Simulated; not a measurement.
# Au(100) / 3 layers LiF / Au(100) under bias

Aim: the current through Au(100) / 3 layers LiF / Au(100) against voltage, with the density solved under bias.

Main program and level: unnamed code; plane-wave DFT, PBE+D3(BJ), PAW files; relaxation of a short slab with its lowest layers held; PAW set soft_1, in the first sound run; inputs show where later runs differ.

### Step 1. Starting point

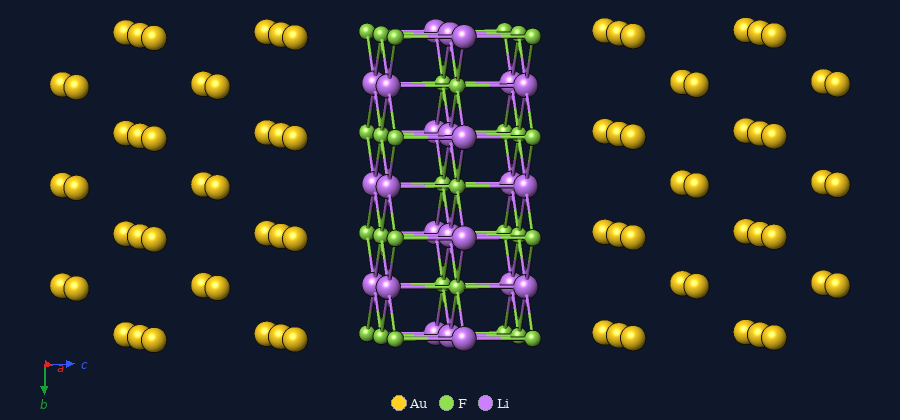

The cell as given, from the side, with the c axis across the page (gold yellow, fluorine green, lithium purple). 2×3×1 cells are drawn. Some periodic images of atoms are drawn too.

The cell holds 14 atoms: 8 Au, 3 F and 3 Li. Its edges and angles: a = 2.884 Å, b = 2.884 Å, c = 37.009 Å, α = 90.0°, β = 90.0°, γ = 90.0°. It derives from LiF and Au. Vacuum lies along c.

### Step 2. Relaxing the junction's middle

The distances at the junction aren't known in advance. A short slab of four layers a side finds them cheaply; its lowest layers are held. D3(BJ) dispersion is added in case the barrier binds weakly; it also acts between the metal's atoms, where it tends to overbind.

File input.yaml:

```yaml
crystal:
  lattice:
    - [2.8837582304, 0.0, 0.0]
    - [0.0, 2.8837582304, 0.0]
    - [0.0, 0.0, 37.0091694201]
  atoms:
    - { symbol: Au, position: [0.5, 0.5, 0.1621219847] }
    - { symbol: Au, position: [0.0, 0.0, 0.2172198168] }
    - { symbol: Au, position: [0.5, 0.5, 0.2723176488] }
    - { symbol: Au, position: [0.0, 0.0, 0.3274154808] }
    - { symbol: F, position: [0.0, 0.0, 0.4057744401] }
    - { symbol: Li, position: [0.5, 0.5, 0.4057744401] }
    - { symbol: F, position: [0.5, 0.5, 0.4594695038] }
    - { symbol: Li, position: [0.0, 0.0, 0.4594695038] }
    - { symbol: F, position: [0.0, 0.0, 0.5131645675] }
    - { symbol: Li, position: [0.5, 0.5, 0.5131645675] }
    - { symbol: Au, position: [0.0, 0.0, 0.5915235268] }
    - { symbol: Au, position: [0.5, 0.5, 0.6466213588] }
    - { symbol: Au, position: [0.0, 0.0, 0.7017191909] }
    - { symbol: Au, position: [0.5, 0.5, 0.7568170229] }
kpoints:
  mp_grid: { grid: [9, 9, 1] }
hamiltonian:
  xc: pbe
  dispersion: d3bj
  pseudopotentials: { kind: paw, paw: { folder: soft_1 } }
scf:
  occupations: { method: fermi_dirac, width: 0.1 }
relax:
  f_tol: 0.03
  max_steps: 80
  constraints: [{ sites: [0, 1] }]
output:
  write_potential: true
  write_density: true
  volumetric_format: npy
```

Command:

```bash
$ dft run input.yaml --threads 4 --pin off --max-ram 15360MiB --backend cpu --events-out ev --progress --plain --runs-dir out
```

Numbers of over 12 decimals in the logs are rounded to 6 here.

The log of the run:

```text
Warning: crystal.symmetry: narrowed to the stabiliser of the relax constraints — unitary ops 16 → 8; lowered at sites 0, 1, 12, 13 (the operations that carried what is held of a site onto what its image site leaves free; the constrained walk keeps no symmetry that its constraints do not admit)
Engine: dft, aarch64-unknown-linux-gnu
Pseudopotentials: kind: paw
Pseudopotential: Au, paw, valence charge 19, recommended cutoff 420 eV (normal), soft_1/Au.paw
Pseudopotential: F, paw, valence charge 7, recommended cutoff 420 eV (normal), soft_1/F.paw
Pseudopotential: Li, paw, valence charge 3, recommended cutoff 420 eV (normal), soft_1/Li.paw
Functional definition: PBE
  parameter kappa = 0.804
  parameter beta = 0.066725
  exchange = pbe_x(kappa = kappa, mu = beta*pi^2/3)
  correlation = pbe_c(beta = beta)
Crystal: 14 atoms, lattice volume = 307.771 Å³
Basis set: ecut = 420 eV, 6015 PW (Γ), exchange–correlation on 40×40×500 points (8 copies of the dense FFT grid, shifted against one another)
Bands: 110, of which v1, the nominal top of the filled ones, is band 91 counted from 1 (90 counted from 0)
Symmetry: 8 space group operations
k-points: 15 of 81
Non-local potential: Au, projectors of the file, l = 0: 3, l = 1: 2, l = 2: 2, l = 3: 1
Non-local potential: F, projectors of the file, l = 0: 2, l = 1: 2, l = 2: 1
Non-local potential: Li, projectors of the file, l = 0: 3, l = 1: 2, l = 2: 1
PAW form: soft (Blöchl's): semilocal exchange-correlation on the pseudo side does not see the compensation charge
PAW one-centre angular grid: Au, 590 points (default); XC on 64 Gauss nodes
PAW one-centre angular grid: F, 110 points (default); XC on 64 Gauss nodes
PAW one-centre angular grid: Li, 110 points (default); XC on 96 Gauss nodes
Initial density: superposition of atomic densities (neutral atoms: chi_scale 0, normalization atom)
Initial wavefunctions: pseudopotential atomic-orbital guess
Functional: x = pbe(κ = 0.804, μ = 0.219515), c = pbe(β = 0.066725)
SCF iter   1: F=—  HF=-108267.042564 eV  |F-HF|=—  |Δ(HF+E_count)|=         —  Δρ=6.92e-2  dr2=3.49e1  ethr=3.10e-3  ⟨swp⟩=7.3  Hψ=6868  notcnv=0  defer=24
preconditioner: auto → LDOS  [metal: Δε(μ)=0.138 eV  Ē_g=9.358 eV  σ=0.100 eV  W_gap=0.31  n_scr=88 (ndim 8)  ℏωp=21.8 eV  f_vac=0.325  D(μ)=4.51/eV (n_scr^D=18)  β→1.0]
SCF iter   2: F=—  HF=-108264.545281 eV  |F-HF|=—  |Δ(HF+E_count)|=    2.50e0  Δρ=5.66e-2  dr2=1.13e1  ethr=3.10e-3  ⟨swp⟩=3.0  Hψ=4081  notcnv=0  defer=110
SCF iter   3: F=—  HF=-108261.547669 eV  |F-HF|=—  |Δ(HF+E_count)|=    3.00e0  Δρ=1.74e-2  dr2=1.16e0  ethr=3.10e-3  ⟨swp⟩=2.6  Hψ=3278  notcnv=0  defer=141
SCF iter   4: F=—  HF=-108261.328337 eV  |F-HF|=—  |Δ(HF+E_count)|=   2.19e-1  Δρ=9.44e-3  dr2=2.93e-1  ethr=6.39e-4  ⟨swp⟩=2.3  Hψ=2886  notcnv=0  defer=131
SCF iter   5: F=—  HF=-108261.262707 eV  |F-HF|=—  |Δ(HF+E_count)|=   6.56e-2  Δρ=1.91e-3  dr2=3.04e-2  ethr=1.61e-4  ⟨swp⟩=2.2  Hψ=2443  notcnv=0  defer=131
SCF iter   6: F=—  HF=-108261.260196 eV  |F-HF|=—  |Δ(HF+E_count)|=   2.51e-3  Δρ=8.12e-4  dr2=1.54e-3  ethr=1.67e-5  ⟨swp⟩=2.3  Hψ=2679  notcnv=0  defer=130
SCF iter   7: F=—  HF=-108261.260035 eV  |F-HF|=—  |Δ(HF+E_count)|=   1.61e-4  Δρ=3.01e-4  dr2=3.72e-4  ethr=8.48e-7  ⟨swp⟩=2.1  Hψ=2522  notcnv=0  defer=130
SCF iter   8: F=—  HF=-108261.260114 eV  |F-HF|=—  |Δ(HF+E_count)|=   7.87e-5  Δρ=8.06e-5  dr2=2.81e-5  ethr=2.04e-7  ⟨swp⟩=2.3  Hψ=2409  notcnv=0  defer=129
SCF iter   9: F=-108261.260126 eV  HF=-108261.260126 eV  |F-HF|=4.01e-8  |Δ(HF+E_count)|=   1.19e-5  Δρ=2.19e-5  dr2=3.15e-6  ethr=1.24e-8  ⟨swp⟩=12.0  Hψ=14968  notcnv=0
SCF 1 converged in 9 iterations: F = -108261.260126 eV  dr2 = 3.15e-6
  greatest PAW one-centre occupation: 1.000 electrons in one spin orbital (limit 2), on the Au atom at site 2 (counted from 0), in its partial waves of l = 0
relax step   1: F+E_penalty+E_count = -108261.26012574 eV  Δ(F+E_penalty+E_count) = +0.000e0 eV  max|allowed force component| = 1.730e-1 eV/Å  Δτ_max = 0.0000 Å  (9 SCF iters, dr2 threshold 2.25e-5 eV, accepted)
Initial density: handed on by an earlier stage of this run
Initial wavefunctions: those handed on with the density
iter 1 solved again at ethr=1.74e-4 eV; its pass at ethr=3.10e-3 eV (dr2=3.16e-1 eV) is discarded
SCF iter   1: F=—  HF=-108261.287962 eV  |F-HF|=—  |Δ(HF+E_count)|=         —  Δρ=6.02e-3  dr2=3.12e-1  ethr=1.74e-4  ⟨swp⟩=1.2  Hψ=6075  notcnv=0  defer=118
preconditioner: auto → LDOS  [metal: Δε(μ)=0.045 eV  Ē_g=10.790 eV  σ=0.100 eV  W_gap=0.11  n_scr=88 (ndim 8)  ℏωp=22.4 eV  f_vac=0.328  D(μ)=2.64/eV (n_scr^D=14)  β→1.0]
SCF iter   2: F=—  HF=-108261.285274 eV  |F-HF|=—  |Δ(HF+E_count)|=   2.69e-3  Δρ=4.97e-3  dr2=2.03e-1  ethr=1.71e-4  ⟨swp⟩=2.3  Hψ=2704  notcnv=0  defer=118
SCF iter   3: F=—  HF=-108261.245512 eV  |F-HF|=—  |Δ(HF+E_count)|=   3.98e-2  Δρ=1.24e-3  dr2=8.04e-3  ethr=1.11e-4  ⟨swp⟩=2.1  Hψ=3045  notcnv=0  defer=128
SCF iter   4: F=—  HF=-108261.243844 eV  |F-HF|=—  |Δ(HF+E_count)|=   1.67e-3  Δρ=3.07e-4  dr2=3.87e-4  ethr=4.42e-6  ⟨swp⟩=3.0  Hψ=2908  notcnv=0  defer=128
SCF iter   5: F=—  HF=-108261.243144 eV  |F-HF|=—  |Δ(HF+E_count)|=   7.00e-4  Δρ=1.08e-4  dr2=6.48e-5  ethr=2.12e-7  ⟨swp⟩=2.2  Hψ=2362  notcnv=0  defer=128
SCF iter   6: F=—  HF=-108261.243153 eV  |F-HF|=—  |Δ(HF+E_count)|=   8.50e-6  Δρ=3.76e-5  dr2=1.39e-5  ethr=3.56e-8  ⟨swp⟩=2.1  Hψ=2361  notcnv=0  defer=128
SCF iter   7: F=-108261.243154 eV  HF=-108261.243154 eV  |F-HF|=3.21e-8  |Δ(HF+E_count)|=   1.19e-6  Δρ=1.11e-5  dr2=7.16e-7  ethr=1.03e-9  ⟨swp⟩=9.9  Hψ=13234  notcnv=0
SCF 2 converged in 7 iterations: F = -108261.243154 eV  dr2 = 7.16e-7
  greatest PAW one-centre occupation: 1.000 electrons in one spin orbital (limit 2), on the Au atom at site 12 (counted from 0), in its partial waves of l = 0
relax step   2: F+E_penalty+E_count = -108261.24315369 eV  Δ(F+E_penalty+E_count) = +1.697e-2 eV  max|allowed force component| = 2.641e-1 eV/Å  Δτ_max = 0.1803 Å  (7 SCF iters, dr2 threshold 1.87e-6 eV, rejected (line search))
SCF iter   1: F=—  HF=-108261.294368 eV  |F-HF|=—  |Δ(HF+E_count)|=         —  Δρ=3.43e-3  dr2=8.51e-2  ethr=5.60e-4  ⟨swp⟩=4.5  Hψ=3685  notcnv=0  defer=126
preconditioner: auto → LDOS  [metal: Δε(μ)=0.158 eV  Ē_g=10.818 eV  σ=0.100 eV  W_gap=0.33  n_scr=88 (ndim 8)  ℏωp=22.4 eV  f_vac=0.329  D(μ)=2.84/eV (n_scr^D=14)  β→1.0]
SCF iter   2: F=—  HF=-108261.292925 eV  |F-HF|=—  |Δ(HF+E_count)|=   1.44e-3  Δρ=2.95e-3  dr2=6.06e-2  ethr=4.67e-5  ⟨swp⟩=2.1  Hψ=3101  notcnv=0  defer=128
SCF iter   3: F=—  HF=-108261.279999 eV  |F-HF|=—  |Δ(HF+E_count)|=   1.29e-2  Δρ=6.92e-4  dr2=2.75e-3  ethr=3.33e-5  ⟨swp⟩=2.0  Hψ=2621  notcnv=0  defer=128
SCF iter   4: F=—  HF=-108261.279516 eV  |F-HF|=—  |Δ(HF+E_count)|=   4.83e-4  Δρ=1.52e-4  dr2=1.48e-4  ethr=1.51e-6  ⟨swp⟩=3.3  Hψ=2951  notcnv=0  defer=128
SCF iter   5: F=—  HF=-108261.279525 eV  |F-HF|=—  |Δ(HF+E_count)|=   9.06e-6  Δρ=5.31e-5  dr2=8.89e-6  ethr=8.11e-8  ⟨swp⟩=2.0  Hψ=2260  notcnv=0  defer=128
SCF iter   6: F=—  HF=-108261.278811 eV  |F-HF|=—  |Δ(HF+E_count)|=   7.14e-4  Δρ=1.97e-5  dr2=1.07e-6  ethr=4.88e-9  ⟨swp⟩=2.3  Hψ=2482  notcnv=0  defer=128
SCF iter   7: F=—  HF=-108261.278811 eV  |F-HF|=—  |Δ(HF+E_count)|=   7.26e-7  Δρ=6.37e-6  dr2=1.34e-7  ethr=5.90e-10  ⟨swp⟩=2.0  Hψ=2351  notcnv=0  defer=128
SCF iter   8: F=-108261.278812 eV  HF=-108261.278812 eV  |F-HF|=1.59e-8  |Δ(HF+E_count)|=   2.45e-7  Δρ=2.59e-6  dr2=2.92e-8  ethr=5.49e-11  ⟨swp⟩=9.8  Hψ=10928  notcnv=0
SCF 3 converged in 8 iterations: F = -108261.278812 eV  dr2 = 2.92e-8
relax step   3: F+E_penalty+E_count = -108261.27881152 eV  Δ(F+E_penalty+E_count) = -1.869e-2 eV  max|allowed force component| = 2.076e-2 eV/Å  Δτ_max = 0.0863 Å  (8 SCF iters, accepted)
NSCF: frozen V_eff on 15 k-points
the band table was solved once a step of the walk had ended and its energy, with any forces and stress, was formed, with the checks that follow a solve (8579 applications of the Hamiltonian). They found nothing against the state; the energy, forces and stress were not computed again (output.eigenvalues in the input reference)
WARN: The output density's exchange-correlation potential varies sharply where the density is thin. Do not read a vacuum level from v_tot or v_xc, or from such a field of the output density. On a cell that repeats whose density bears no net charge and no dipole along the vacuum's axis use v_es (v_loc + v_h of the components); under efield.dipole_correction with no amplitude use v_es + v_field, which holds any externa [...]
SCF converged after 8 iterations
Free energy (F): -108261.278812 eV
Harris-Foulkes:  -108261.278812 eV  (|F-HF|=1.59e-8)
Internal energy: -108261.188810 eV  (E = F + TS)
E sigma→0 (E₀):  -108261.233811 eV
Entropy (-TS):   -0.090002 eV (-6.429 meV/atom)
Fermi energy:    7.734389 eV
--- Per-component energies (eV) ---
  E_band       = -3805.756617
  E_kinetic    = 5269.105086
  E_local      = -222971.409720  (includes V_loc(G=0)·N_el)
  E_nonlocal   = 988.372163
  E_hartree    = 109387.238800
  E_xc         = -1979.764313
  E_vxc        = -2421.452643  (∫ρ·V_xc dr)
  E_paw        = -78542.424798  (= ΣΔE_a)
  E_vpaw       = -3444.887053  (= ΣTr[D̂ρ^β])
  E_aug_tail   = 0.016622  (compensation charges beyond the density's cutoff)
  E_ewald      = 79592.859513
  E_disp       = -5.182162  (pairwise vdW)
  E_smearing   = -0.090002  (= −TS)
  E_closure    = 0.000000  (closes the sum)
  Σ components = -108261.278812   (vs F -108261.278812, Δ=0.00e0)
--- Forces (eV/Å), atoms counted from 1 ---
  atom   1  Au    -0.00000000     0.00000000    -0.13838209
  atom   2  Au     0.00000000     0.00000000     0.14897232
  atom   3  Au     0.00000000     0.00000000     0.00720039
  atom   4  Au    -0.00000000     0.00000000     0.00321161
  atom   5  F      0.00000000     0.00000000     0.00464763
  atom   6  Li     0.00000000     0.00000000     0.01760257
  atom   7  F      0.00000000     0.00000000     0.00172260
  atom   8  Li     0.00000000     0.00000000    -0.00266215
  atom   9  F      0.00000000     0.00000000    -0.00974243
  atom  10  Li     0.00000000     0.00000000    -0.02076446
  atom  11  Au     0.00000000     0.00000000    -0.00345689
  atom  12  Au     0.00000000     0.00000000    -0.01054407
  atom  13  Au    -0.00000000     0.00000000    -0.00166676
  atom  14  Au     0.00000000     0.00000000     0.00378807
  max |Σ_I F_I| component: 7.37e-5 eV/Å
--- Band table (eV; the first three rows and the last of 15) ---
  k-point 0: bands = [... 87 lower, 5.9864, 5.9985, 6.0791, 6.0791, 6.0830, 6.0830, 7.4709, 7.4884, ... 15 higher]
  k-point 1: bands = [... 87 lower, 5.8696, 5.8769, 6.0082, 6.0183, 6.1268, 6.1300, 7.9436, 7.9517, ... 15 higher]
  k-point 2: bands = [... 87 lower, 5.8996, 5.9017, 6.0634, 6.0646, 6.5050, 6.5152, 8.8953, 8.9060, ... 15 higher]
  k-point 14: bands = [... 87 lower, 9.0479, 9.0632, 10.5434, 10.5601, 10.8898, 10.9033, 12.3057, 12.3110, ... 15 higher]
--- Relaxed structure (3 steps of the walk, 2 accepted, 0 SCFs on fresh bases) ---
  F+E_penalty+E_count = -108261.27881152 eV   max|allowed force component| = 2.076e-2 eV/Å
  atoms:
    - { symbol: Au, position: [0.5, 0.5, 0.162122] }
    - { symbol: Au, position: [0.0, 0.0, 0.217220] }
    - { symbol: Au, position: [0.5, 0.5, 0.273398] }
    - { symbol: Au, position: [0, 0.0, 0.329157] }
    - { symbol: F, position: [0, 0.0, 0.405564] }
    - { symbol: Li, position: [0.5, 0.5, 0.405775] }
    - { symbol: F, position: [0.5, 0.5, 0.459347] }
    - { symbol: Li, position: [0, 0.0, 0.459341] }
    - { symbol: F, position: [0, 0.0, 0.513113] }
    - { symbol: Li, position: [0.5, 0.5, 0.512919] }
    - { symbol: Au, position: [0, 0.0, 0.589191] }
    - { symbol: Au, position: [0.5, 0.5, 0.644896] }
    - { symbol: Au, position: [0, 0.0, 0.700964] }
    - { symbol: Au, position: [0.5, 0.5, 0.756909] }
```

Wall time 41 s (4 threads of Arm Neoverse V2, shared host); peak memory 1.1 GiB.

The steps of the relaxation:

```
step  energy less that of the first step (eV)  largest force component (eV/Å)
   1                                   0.0000                          0.1730
   2                                   0.0170                          0.2641
   3                                  -0.0187                          0.0208
```

Relaxation step 2 was tried and not accepted.

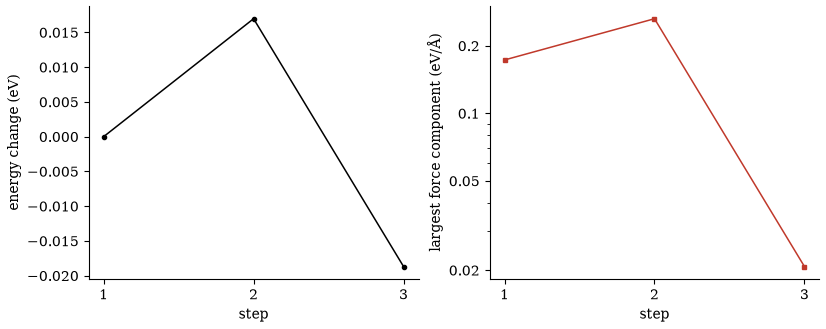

Energy and largest force along the relaxation.

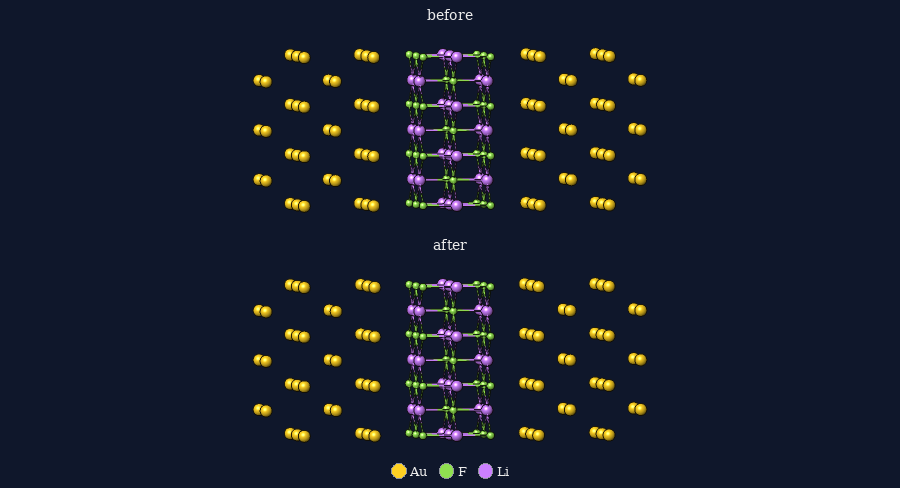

Before and after, at one scale.

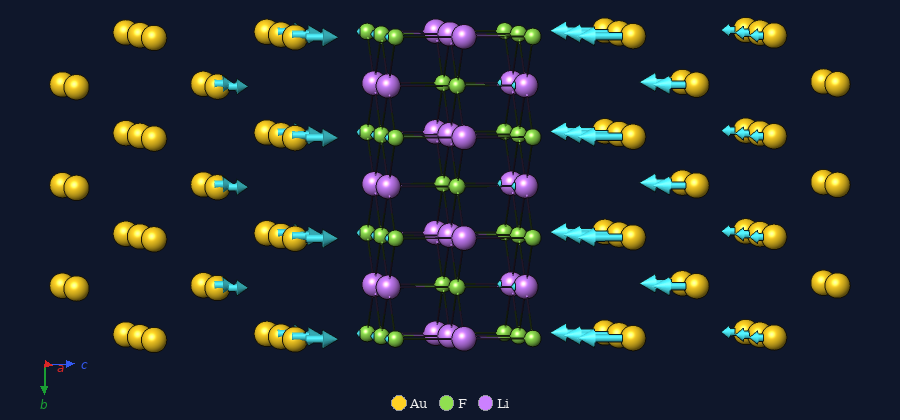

Displacements in the relaxation, exaggerated; the longest in the cell stands for 0.09 Å. 2×3×1 cells are drawn. Some periodic images of atoms are drawn too.

The atoms that moved most (Å):

```
atom     dx     dy      dz  length
Au11  0.000  0.000  -0.086   0.086
 Au4  0.000  0.000   0.064   0.064
Au12  0.000  0.000  -0.064   0.064
 Au3  0.000  0.000   0.040   0.040
Au13  0.000  0.000  -0.028   0.028
Li10  0.000  0.000  -0.009   0.009
  F5  0.000  0.000  -0.008   0.008
```

Numbers from this step:

| Property | Result |
| --- | --- |
| free energy | -108261.2788 eV |
| energy at zero smearing | -108261.2338 eV |
| Fermi energy | 7.734 eV |

The largest force component on a free atom ends at 0.021 eV/Å, under the tolerance of 0.03, after 3 steps.

(Continued in part 2 of 2.)

[Logs are printed without paths, hosts, clocks, repeated set-up lines and the standing remarks that a program may print on its own settings, such as how far it seeks lower states.]

[Hosts, paths, dates, database ids (printed as entryN), source tags and the programs' standing remarks are cut or masked in the printed files.]
